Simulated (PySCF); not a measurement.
C₃H₁₂InP (SMILES [CH3][In]([CH3])([CH3])<-[PH3])

```json
{"atom": "In", "x (Å)": "0.0025", "y (Å)": "0.0202", "z (Å)": "-0.6525"}
{"atom": "P", "x (Å)": "-0.0026", "y (Å)": "-0.0532", "z (Å)": "2.2353"}
{"atom": "H", "x (Å)": "0.6292", "y (Å)": "0.9698", "z (Å)": "2.9932"}
{"atom": "H", "x (Å)": "0.5694", "y (Å)": "-1.1528", "z (Å)": "2.9307"}
{"atom": "H", "x (Å)": "-1.2389", "y (Å)": "-0.0380", "z (Å)": "2.9360"}
{"atom": "C", "x (Å)": "2.1782", "y (Å)": "0.0217", "z (Å)": "-0.8407"}
{"atom": "H", "x (Å)": "2.4592", "y (Å)": "-0.0170", "z (Å)": "-1.9053"}
{"atom": "H", "x (Å)": "2.6267", "y (Å)": "-0.8530", "z (Å)": "-0.3457"}
{"atom": "H", "x (Å)": "2.6176", "y (Å)": "0.9353", "z (Å)": "-0.4119"}
{"atom": "C", "x (Å)": "-1.0895", "y (Å)": "1.9044", "z (Å)": "-0.8001"}
{"atom": "H", "x (Å)": "-1.1948", "y (Å)": "2.1879", "z (Å)": "-1.8595"}
{"atom": "H", "x (Å)": "-0.5564", "y (Å)": "2.7206", "z (Å)": "-0.2890"}
{"atom": "H", "x (Å)": "-2.1012", "y (Å)": "1.8204", "z (Å)": "-0.3748"}
{"atom": "C", "x (Å)": "-1.0840", "y (Å)": "-1.8639", "z (Å)": "-0.8518"}
{"atom": "H", "x (Å)": "-2.0543", "y (Å)": "-1.8260", "z (Å)": "-0.3334"}
{"atom": "H", "x (Å)": "-0.5037", "y (Å)": "-2.7104", "z (Å)": "-0.4544"}
{"atom": "H", "x (Å)": "-1.2860", "y (Å)": "-2.0669", "z (Å)": "-1.9158"}
```

Geometry: PBE0-D3(BJ)/def2-SVP; core potentials replace the inner electrons of In.

Method: PySCF, PBE0/def2-SVPD, SCF density, gas phase, scalar-relativistic core potentials on the heavy atoms.

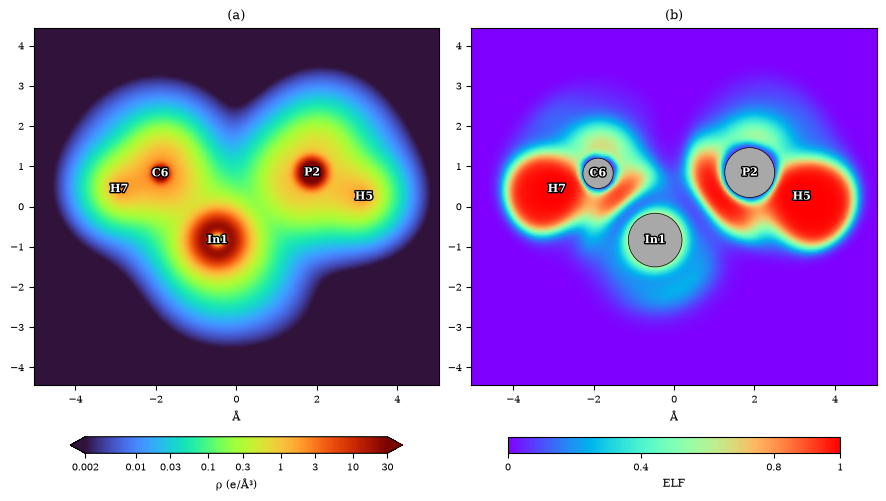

Figure 1. (a) electron density; (b) ELF on the plane of atoms P2, In1 and C6. Grey discs cover the atomic cores in the ELF map.

**Describe what can be read from this map.**

- Atoms in the plane: In, P, H and C.
- C–In (2.18 Å): ρ at the midpoint is about 0.62 e/Å³; the ELF peaks at about 0.90 in the valence shell of C, 0.7 Å from its nucleus, and drops to about 0.15 between the two atoms.
- In–P (2.89 Å): the density is about 0.22 e/Å³ at the midpoint; the ELF peaks at about 1 in the valence shell of P, 1.0 Å from its nucleus, and drops to about 0.10 between the two atoms.
- C–H (1.10 Å): the density is about 1.8 e/Å³ at the midpoint; the ELF climbs to about 1 towards the hydrogen, as it does in any bond to H (a covalent bond by its length).
- P–H (1.42 Å): ρ is about 1.1 e/Å³ halfway; the ELF climbs to about 1 towards the hydrogen.

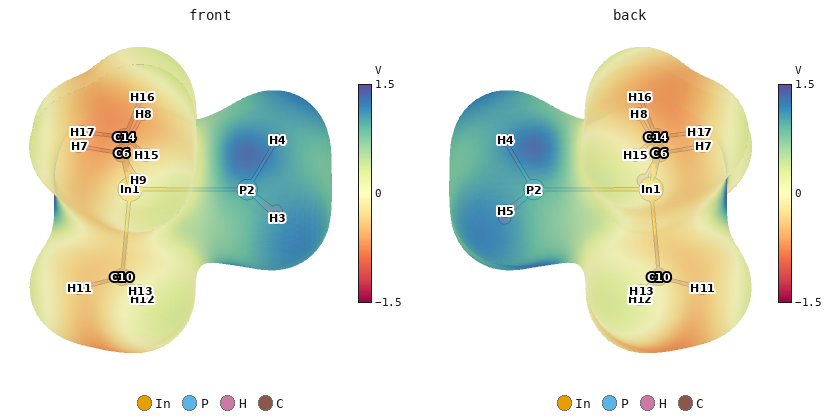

Figure 2. The molecular electrostatic potential painted on the density surface at 0.002 e/bohr³, seen from the front and from behind; the colour scale runs from red (negative) to blue (positive).

**Where is the surface potential most negative and most positive?**

The most negative region (about −0.7 V) lies over C6, C10 and C14, the most positive (about +1.4 V) over In1 and P2.

**How polar is the molecule by this calculation?**

Its dipole moment is 2.98 D.

The TDDFT PBE0/def2-SVPD run behind this (17 atoms in its input) took 48 s of wall time on one thread of Arm Neoverse V1, with a peak memory of 0.93 GiB. The host was shared with other jobs, which can slow a run.
